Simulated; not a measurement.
**WH₃BrClF₃: molecular dynamics (part 1 of 3)**

The run: molecular dynamics of WH₃BrClF₃. Method and program: RKS B3LYP-D4/def2-SVP.

It belongs to a series of runs on one base structure; here: dynamics from the highest image of the converged band. Figures and captions count atoms from 1; the log counts them from 0 in places.

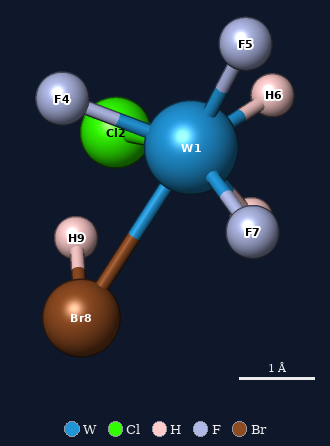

Figure 1. The structure as given in the input (ball-and-stick view, seen at a tilt; atoms are numbered from 1 in the order of the input). Sticks mark near contacts.

**The input**
```yaml
crystal:
  periodic: [false, false, false]
  atoms:
    - { symbol: W, position_ang: [-0.108284, 0.242463, -9.6e-05] }
    - { symbol: Cl, position_ang: [0.434541, 0.197366, 2.543561] }
    - { symbol: H, position_ang: [1.249611, -0.684115, 0.331589] }
    - { symbol: F, position_ang: [-0.964581, 1.735593, 0.735467] }
    - { symbol: F, position_ang: [-1.6947, -0.345964, -0.809387] }
    - { symbol: H, position_ang: [-0.302389, -1.296539, 0.610944] }
    - { symbol: F, position_ang: [0.620731, 0.218288, -1.694668] }
    - { symbol: Br, position_ang: [2.080253, 1.897591, 0.462698] }
    - { symbol: H, position_ang: [1.501119, 1.234515, 1.866092] }
basis:
  gaussian: { orbitals: def2-SVP }
hamiltonian:
  xc: b3lyp
  dispersion: d4
md:
  timestep: 0.5
  n_steps: 200
  ensemble: nve
  temperature: 300.0
  initial_velocities: maxwell_boltzmann
  seed: 10399
```

Machine: 4 threads of Arm Neoverse V1, 24 GiB of memory available, shared host.

Launched with:
```bash
dft run input.yaml --threads 4 --pin off --max-ram 5120MiB --backend cpu --events-out ev --progress --plain --runs-dir out
```

**What the program printed**
```
Engine: dft, aarch64-unknown-linux-gnu
Functional definition: B3LYP
  parameter a0 = 0.2
  parameter ax = 0.72
  parameter ac = 0.81
  exchange = (1 - a0 - ax)*slater_x + ax*b88_x + a0*exact_x
  correlation = (1 - ac)*vwn_rpa_c + ac*lyp_c
1436 factors; integrals over basis functions are off by at most 4.7e-4 eV
mean field evaluation 1: about -92573.1776 eV, gradient 6.3e1 eV
mean field evaluation 2: about -92507.0211 eV, gradient 2.1e2 eV
mean field evaluation 4: about -92580.3256 eV, gradient 1.1e1 eV
mean field evaluation 8: about -92580.6004 eV, gradient 6.0e-1 eV
mean field evaluation 16: about -92580.6014 eV, gradient 6.1e-4 eV
mean field -92580.60138643 eV, -3402.2743475657 hartree, gradient 8.1e-5 eV, S^2 0.000000; 0 other end points of the search recorded, 0 dependent functions left out
the calculation of the forces begins
reference -92580.60170152 eV, -3402.2743591450 hartree; 48, 48 occupied and 91, 91 virtual orbitals, 1436 factors
md step     0: t =     0.00 fs  T =   300.0 K  F+E_penalty+E_count = -92581.08585367 eV  E_kin = 0.271446 eV  conserved = -92580.81440767 eV  (32 SCF iters)
these checks for a lower state are left out or cut short: starts, cluster_reference, orbital_swaps, neighbouring_geometries, increment
1436 factors; integrals over basis functions are off by at most 4.7e-4 eV
mean field -92580.59972779 eV, -3402.2742866120 hartree, gradient 2.0e-5 eV, S^2 0.000000; 0 other end points of the search recorded, 0 dependent functions left out
the calculation of the forces begins
reference -92580.60004287 eV, -3402.2742981909 hartree; 48, 48 occupied and 91, 91 virtual orbitals, 1436 factors
md step     1: t =     0.50 fs  T =   298.4 K  F+E_penalty+E_count = -92581.08439336 eV  E_kin = 0.269994 eV  conserved = -92580.81439965 eV  (37 SCF iters, 11 dispersion substeps)
[... from here on the SCF iterations and repeated set-up lines of each step are left out, up to the last step ...]
md step     2: t =     1.00 fs  T =   293.7 K  F+E_penalty+E_count = -92581.08013671 eV  E_kin = 0.265760 eV  conserved = -92580.81437700 eV  (37 SCF iters, 11 dispersion substeps)
md step     3: t =     1.50 fs  T =   286.4 K  F+E_penalty+E_count = -92581.07344069 eV  E_kin = 0.259098 eV  conserved = -92580.81434224 eV  (37 SCF iters, 11 dispersion substeps)
md step     4: t =     2.00 fs  T =   276.9 K  F+E_penalty+E_count = -92581.06485160 eV  E_kin = 0.250552 eV  conserved = -92580.81430006 eV  (37 SCF iters, 11 dispersion substeps)
md step     5: t =     2.50 fs  T =   266.1 K  F+E_penalty+E_count = -92581.05503148 eV  E_kin = 0.240775 eV  conserved = -92580.81425668 eV  (37 SCF iters, 11 dispersion substeps)
md step     6: t =     3.00 fs  T =   254.7 K  F+E_penalty+E_count = -92581.04466214 eV  E_kin = 0.230443 eV  conserved = -92580.81421865 eV  (37 SCF iters, 11 dispersion substeps)
md step     7: t =     3.50 fs  T =   243.3 K  F+E_penalty+E_count = -92581.03434436 eV  E_kin = 0.220153 eV  conserved = -92580.81419087 eV  (37 SCF iters, 11 dispersion substeps)
md step     8: t =     4.00 fs  T =   232.5 K  F+E_penalty+E_count = -92581.02451590 eV  E_kin = 0.210339 eV  conserved = -92580.81417666 eV  (37 SCF iters, 11 dispersion substeps)
md step     9: t =     4.50 fs  T =   222.4 K  F+E_penalty+E_count = -92581.01540271 eV  E_kin = 0.201227 eV  conserved = -92580.81417601 eV  (37 SCF iters, 11 dispersion substeps)
md step    10: t =     5.00 fs  T =   213.1 K  F+E_penalty+E_count = -92581.00701746 eV  E_kin = 0.192831 eV  conserved = -92580.81418623 eV  (38 SCF iters, 11 dispersion substeps)
md step    11: t =     5.50 fs  T =   204.5 K  F+E_penalty+E_count = -92580.99920140 eV  E_kin = 0.184999 eV  conserved = -92580.81420251 eV  (37 SCF iters, 11 dispersion substeps)
md step    12: t =     6.00 fs  T =   196.1 K  F+E_penalty+E_count = -92580.99169821 eV  E_kin = 0.177479 eV  conserved = -92580.81421947 eV  (37 SCF iters, 11 dispersion substeps)
md step    13: t =     6.50 fs  T =   187.9 K  F+E_penalty+E_count = -92580.98423934 eV  E_kin = 0.170007 eV  conserved = -92580.81423209 eV  (37 SCF iters, 11 dispersion substeps)
md step    14: t =     7.00 fs  T =   179.5 K  F+E_penalty+E_count = -92580.97662231 eV  E_kin = 0.162385 eV  conserved = -92580.81423687 eV  (37 SCF iters, 11 dispersion substeps)
md step    15: t =     7.50 fs  T =   170.8 K  F+E_penalty+E_count = -92580.96876602 eV  E_kin = 0.154533 eV  conserved = -92580.81423254 eV  (37 SCF iters, 11 dispersion substeps)
md step    16: t =     8.00 fs  T =   161.9 K  F+E_penalty+E_count = -92580.96073453 eV  E_kin = 0.146515 eV  conserved = -92580.81421934 eV  (37 SCF iters, 11 dispersion substeps)
md step    17: t =     8.50 fs  T =   153.1 K  F+E_penalty+E_count = -92580.95273129 eV  E_kin = 0.138532 eV  conserved = -92580.81419887 eV  (33 SCF iters, 11 dispersion substeps)
md step    18: t =     9.00 fs  T =   144.7 K  F+E_penalty+E_count = -92580.94506978 eV  E_kin = 0.130895 eV  conserved = -92580.81417509 eV  (37 SCF iters, 11 dispersion substeps)
md step    19: t =     9.50 fs  T =   137.0 K  F+E_penalty+E_count = -92580.93812429 eV  E_kin = 0.123973 eV  conserved = -92580.81415131 eV  (37 SCF iters, 11 dispersion substeps)
md step    20: t =    10.00 fs  T =   130.6 K  F+E_penalty+E_count = -92580.93227696 eV  E_kin = 0.118147 eV  conserved = -92580.81413026 eV  (37 SCF iters, 11 dispersion substeps)
md step    21: t =    10.50 fs  T =   125.7 K  F+E_penalty+E_count = -92580.92786678 eV  E_kin = 0.113752 eV  conserved = -92580.81411494 eV  (38 SCF iters, 11 dispersion substeps)
md step    22: t =    11.00 fs  T =   122.7 K  F+E_penalty+E_count = -92580.92514348 eV  E_kin = 0.111036 eV  conserved = -92580.81410721 eV  (39 SCF iters, 11 dispersion substeps)
md step    23: t =    11.50 fs  T =   121.7 K  F+E_penalty+E_count = -92580.92423469 eV  E_kin = 0.110126 eV  conserved = -92580.81410829 eV  (30 SCF iters, 11 dispersion substeps)
md step    24: t =    12.00 fs  T =   122.7 K  F+E_penalty+E_count = -92580.92512627 eV  E_kin = 0.111008 eV  conserved = -92580.81411862 eV  (39 SCF iters, 11 dispersion substeps)
md step    25: t =    12.50 fs  T =   125.5 K  F+E_penalty+E_count = -92580.92765687 eV  E_kin = 0.113520 eV  conserved = -92580.81413710 eV  (37 SCF iters, 11 dispersion substeps)
md step    26: t =    13.00 fs  T =   129.7 K  F+E_penalty+E_count = -92580.93153044 eV  E_kin = 0.117368 eV  conserved = -92580.81416284 eV  (36 SCF iters, 11 dispersion substeps)
md step    27: t =    13.50 fs  T =   135.0 K  F+E_penalty+E_count = -92580.93633994 eV  E_kin = 0.122147 eV  conserved = -92580.81419306 eV  (35 SCF iters, 11 dispersion substeps)
md step    28: t =    14.00 fs  T =   140.8 K  F+E_penalty+E_count = -92580.94160828 eV  E_kin = 0.127384 eV  conserved = -92580.81422468 eV  (36 SCF iters, 11 dispersion substeps)
md step    29: t =    14.50 fs  T =   146.5 K  F+E_penalty+E_count = -92580.94683862 eV  E_kin = 0.132585 eV  conserved = -92580.81425408 eV  (35 SCF iters, 11 dispersion substeps)
md step    30: t =    15.00 fs  T =   151.7 K  F+E_penalty+E_count = -92580.95157229 eV  E_kin = 0.137294 eV  conserved = -92580.81427794 eV  (35 SCF iters, 11 dispersion substeps)
md step    31: t =    15.50 fs  T =   156.0 K  F+E_penalty+E_count = -92580.95544498 eV  E_kin = 0.141153 eV  conserved = -92580.81429247 eV  (35 SCF iters, 11 dispersion substeps)
md step    32: t =    16.00 fs  T =   159.1 K  F+E_penalty+E_count = -92580.95823732 eV  E_kin = 0.143942 eV  conserved = -92580.81429564 eV  (36 SCF iters, 11 dispersion substeps)
md step    33: t =    16.50 fs  T =   160.9 K  F+E_penalty+E_count = -92580.95990548 eV  E_kin = 0.145618 eV  conserved = -92580.81428768 eV  (36 SCF iters, 11 dispersion substeps)
md step    34: t =    17.00 fs  T =   161.7 K  F+E_penalty+E_count = -92580.96058433 eV  E_kin = 0.146314 eV  conserved = -92580.81427072 eV  (35 SCF iters, 11 dispersion substeps)
md step    35: t =    17.50 fs  T =   161.7 K  F+E_penalty+E_count = -92580.96055793 eV  E_kin = 0.146311 eV  conserved = -92580.81424714 eV  (36 SCF iters, 11 dispersion substeps)
md step    36: t =    18.00 fs  T =   161.3 K  F+E_penalty+E_count = -92580.96020503 eV  E_kin = 0.145983 eV  conserved = -92580.81422252 eV  (33 SCF iters, 11 dispersion substeps)
md step    37: t =    18.50 fs  T =   161.0 K  F+E_penalty+E_count = -92580.95991780 eV  E_kin = 0.145716 eV  conserved = -92580.81420226 eV  (35 SCF iters, 11 dispersion substeps)
md step    38: t =    19.00 fs  T =   161.2 K  F+E_penalty+E_count = -92580.96001896 eV  E_kin = 0.145828 eV  conserved = -92580.81419102 eV  (37 SCF iters, 11 dispersion substeps)
md step    39: t =    19.50 fs  T =   161.9 K  F+E_penalty+E_count = -92580.96069152 eV  E_kin = 0.146501 eV  conserved = -92580.81419061 eV  (37 SCF iters, 11 dispersion substeps)
md step    40: t =    20.00 fs  T =   163.3 K  F+E_penalty+E_count = -92580.96194301 eV  E_kin = 0.147742 eV  conserved = -92580.81420129 eV  (36 SCF iters, 11 dispersion substeps)
md step    41: t =    20.50 fs  T =   165.1 K  F+E_penalty+E_count = -92580.96360660 eV  E_kin = 0.149386 eV  conserved = -92580.81422029 eV  (36 SCF iters, 11 dispersion substeps)
md step    42: t =    21.00 fs  T =   167.0 K  F+E_penalty+E_count = -92580.96538375 eV  E_kin = 0.151140 eV  conserved = -92580.81424327 eV  (35 SCF iters, 11 dispersion substeps)
md step    43: t =    21.50 fs  T =   168.7 K  F+E_penalty+E_count = -92580.96691287 eV  E_kin = 0.152648 eV  conserved = -92580.81426493 eV  (35 SCF iters, 11 dispersion substeps)
md step    44: t =    22.00 fs  T =   169.7 K  F+E_penalty+E_count = -92580.96784885 eV  E_kin = 0.153568 eV  conserved = -92580.81428058 eV  (36 SCF iters, 11 dispersion substeps)
md step    45: t =    22.50 fs  T =   169.8 K  F+E_penalty+E_count = -92580.96793467 eV  E_kin = 0.153647 eV  conserved = -92580.81428791 eV  (36 SCF iters, 11 dispersion substeps)
md step    46: t =    23.00 fs  T =   168.8 K  F+E_penalty+E_count = -92580.96704792 eV  E_kin = 0.152762 eV  conserved = -92580.81428546 eV  (36 SCF iters, 11 dispersion substeps)
md step    47: t =    23.50 fs  T =   166.8 K  F+E_penalty+E_count = -92580.96522134 eV  E_kin = 0.150947 eV  conserved = -92580.81427391 eV  (36 SCF iters, 11 dispersion substeps)
md step    48: t =    24.00 fs  T =   164.0 K  F+E_penalty+E_count = -92580.96263294 eV  E_kin = 0.148378 eV  conserved = -92580.81425539 eV  (35 SCF iters, 11 dispersion substeps)
md step    49: t =    24.50 fs  T =   160.6 K  F+E_penalty+E_count = -92580.95957320 eV  E_kin = 0.145340 eV  conserved = -92580.81423302 eV  (36 SCF iters, 11 dispersion substeps)
md step    50: t =    25.00 fs  T =   157.1 K  F+E_penalty+E_count = -92580.95639715 eV  E_kin = 0.142187 eV  conserved = -92580.81420997 eV  (36 SCF iters, 11 dispersion substeps)
md step    51: t =    25.50 fs  T =   153.9 K  F+E_penalty+E_count = -92580.95347146 eV  E_kin = 0.139282 eV  conserved = -92580.81418949 eV  (36 SCF iters, 11 dispersion substeps)
md step    52: t =    26.00 fs  T =   151.4 K  F+E_penalty+E_count = -92580.95112324 eV  E_kin = 0.136949 eV  conserved = -92580.81417455 eV  (36 SCF iters, 11 dispersion substeps)
md step    53: t =    26.50 fs  T =   149.7 K  F+E_penalty+E_count = -92580.94959623 eV  E_kin = 0.135429 eV  conserved = -92580.81416690 eV  (36 SCF iters, 11 dispersion substeps)
md step    54: t =    27.00 fs  T =   149.0 K  F+E_penalty+E_count = -92580.94901990 eV  E_kin = 0.134853 eV  conserved = -92580.81416732 eV  (36 SCF iters, 11 dispersion substeps)
md step    55: t =    27.50 fs  T =   149.4 K  F+E_penalty+E_count = -92580.94939321 eV  E_kin = 0.135217 eV  conserved = -92580.81417607 eV  (33 SCF iters, 11 dispersion substeps)
md step    56: t =    28.00 fs  T =   150.7 K  F+E_penalty+E_count = -92580.95058173 eV  E_kin = 0.136390 eV  conserved = -92580.81419171 eV  (36 SCF iters, 11 dispersion substeps)
md step    57: t =    28.50 fs  T =   152.6 K  F+E_penalty+E_count = -92580.95233366 eV  E_kin = 0.138120 eV  conserved = -92580.81421349 eV  (35 SCF iters, 11 dispersion substeps)
md step    58: t =    29.00 fs  T =   154.8 K  F+E_penalty+E_count = -92580.95430479 eV  E_kin = 0.140066 eV  conserved = -92580.81423844 eV  (37 SCF iters, 11 dispersion substeps)
md step    59: t =    29.50 fs  T =   156.8 K  F+E_penalty+E_count = -92580.95610063 eV  E_kin = 0.141837 eV  conserved = -92580.81426347 eV  (37 SCF iters, 11 dispersion substeps)
md step    60: t =    30.00 fs  T =   158.1 K  F+E_penalty+E_count = -92580.95732530 eV  E_kin = 0.143040 eV  conserved = -92580.81428498 eV  (37 SCF iters, 11 dispersion substeps)
md step    61: t =    30.50 fs  T =   158.4 K  F+E_penalty+E_count = -92580.95763613 eV  E_kin = 0.143336 eV  conserved = -92580.81430014 eV  (37 SCF iters, 11 dispersion substeps)
md step    62: t =    31.00 fs  T =   157.5 K  F+E_penalty+E_count = -92580.95679371 eV  E_kin = 0.142488 eV  conserved = -92580.81430620 eV  (37 SCF iters, 11 dispersion substeps)
md step    63: t =    31.50 fs  T =   155.2 K  F+E_penalty+E_count = -92580.95470333 eV  E_kin = 0.140402 eV  conserved = -92580.81430177 eV  (37 SCF iters, 11 dispersion substeps)
md step    64: t =    32.00 fs  T =   151.6 K  F+E_penalty+E_count = -92580.95143606 eV  E_kin = 0.137149 eV  conserved = -92580.81428701 eV  (36 SCF iters, 11 dispersion substeps)
md step    65: t =    32.50 fs  T =   146.9 K  F+E_penalty+E_count = -92580.94722417 eV  E_kin = 0.132960 eV  conserved = -92580.81426409 eV  (37 SCF iters, 11 dispersion substeps)
md step    66: t =    33.00 fs  T =   141.7 K  F+E_penalty+E_count = -92580.94242692 eV  E_kin = 0.128190 eV  conserved = -92580.81423683 eV  (36 SCF iters, 11 dispersion substeps)
md step    67: t =    33.50 fs  T =   136.2 K  F+E_penalty+E_count = -92580.93747050 eV  E_kin = 0.123260 eV  conserved = -92580.81421013 eV  (38 SCF iters, 11 dispersion substeps)
md step    68: t =    34.00 fs  T =   131.1 K  F+E_penalty+E_count = -92580.93277199 eV  E_kin = 0.118583 eV  conserved = -92580.81418883 eV  (38 SCF iters, 11 dispersion substeps)
md step    69: t =    34.50 fs  T =   126.5 K  F+E_penalty+E_count = -92580.92866344 eV  E_kin = 0.114487 eV  conserved = -92580.81417673 eV  (38 SCF iters, 11 dispersion substeps)
md step    70: t =    35.00 fs  T =   122.9 K  F+E_penalty+E_count = -92580.92533303 eV  E_kin = 0.111158 eV  conserved = -92580.81417540 eV  (38 SCF iters, 11 dispersion substeps)
md step    71: t =    35.50 fs  T =   120.0 K  F+E_penalty+E_count = -92580.92279866 eV  E_kin = 0.108615 eV  conserved = -92580.81418411 eV  (39 SCF iters, 11 dispersion substeps)
md step    72: t =    36.00 fs  T =   117.9 K  F+E_penalty+E_count = -92580.92091984 eV  E_kin = 0.106720 eV  conserved = -92580.81420024 eV  (38 SCF iters, 11 dispersion substeps)
md step    73: t =    36.50 fs  T =   116.3 K  F+E_penalty+E_count = -92580.91944293 eV  E_kin = 0.105224 eV  conserved = -92580.81421896 eV  (33 SCF iters, 11 dispersion substeps)
md step    74: t =    37.00 fs  T =   114.8 K  F+E_penalty+E_count = -92580.91807148 eV  E_kin = 0.103836 eV  conserved = -92580.81423568 eV  (37 SCF iters, 11 dispersion substeps)
md step    75: t =    37.50 fs  T =   113.1 K  F+E_penalty+E_count = -92580.91653958 eV  E_kin = 0.102293 eV  conserved = -92580.81424631 eV  (37 SCF iters, 11 dispersion substeps)
md step    76: t =    38.00 fs  T =   111.0 K  F+E_penalty+E_count = -92580.91467539 eV  E_kin = 0.100427 eV  conserved = -92580.81424837 eV  (36 SCF iters, 11 dispersion substeps)
md step    77: t =    38.50 fs  T =   108.5 K  F+E_penalty+E_count = -92580.91244105 eV  E_kin = 0.098199 eV  conserved = -92580.81424157 eV  (37 SCF iters, 11 dispersion substeps)
md step    78: t =    39.00 fs  T =   105.8 K  F+E_penalty+E_count = -92580.90994262 eV  E_kin = 0.095716 eV  conserved = -92580.81422626 eV  (36 SCF iters, 11 dispersion substeps)
md step    79: t =    39.50 fs  T =   103.0 K  F+E_penalty+E_count = -92580.90741657 eV  E_kin = 0.093211 eV  conserved = -92580.81420522 eV  (37 SCF iters, 11 dispersion substeps)
md step    80: t =    40.00 fs  T =   100.6 K  F+E_penalty+E_count = -92580.90519126 eV  E_kin = 0.091010 eV  conserved = -92580.81418151 eV  (37 SCF iters, 11 dispersion substeps)
md step    81: t =    40.50 fs  T =    98.9 K  F+E_penalty+E_count = -92580.90363825 eV  E_kin = 0.089480 eV  conserved = -92580.81415873 eV  (37 SCF iters, 11 dispersion substeps)
md step    82: t =    41.00 fs  T =    98.3 K  F+E_penalty+E_count = -92580.90311777 eV  E_kin = 0.088978 eV  conserved = -92580.81413987 eV  (38 SCF iters, 11 dispersion substeps)
md step    83: t =    41.50 fs  T =    99.2 K  F+E_penalty+E_count = -92580.90392865 eV  E_kin = 0.089801 eV  conserved = -92580.81412764 eV  (39 SCF iters, 11 dispersion substeps)
md step    84: t =    42.00 fs  T =   101.8 K  F+E_penalty+E_count = -92580.90626541 eV  E_kin = 0.092142 eV  conserved = -92580.81412368 eV  (39 SCF iters, 11 dispersion substeps)
md step    85: t =    42.50 fs  T =   106.2 K  F+E_penalty+E_count = -92580.91018901 eV  E_kin = 0.096060 eV  conserved = -92580.81412910 eV  (38 SCF iters, 11 dispersion substeps)
md step    86: t =    43.00 fs  T =   112.1 K  F+E_penalty+E_count = -92580.91561085 eV  E_kin = 0.101467 eV  conserved = -92580.81414404 eV  (39 SCF iters, 11 dispersion substeps)
```

Timing: the B3LYP-D4/def2-SVP dynamics run behind this (9 atoms in its input) took 13 min of wall time on 4 threads of Arm Neoverse V1. The machine was shared with other jobs. The program was a development build.
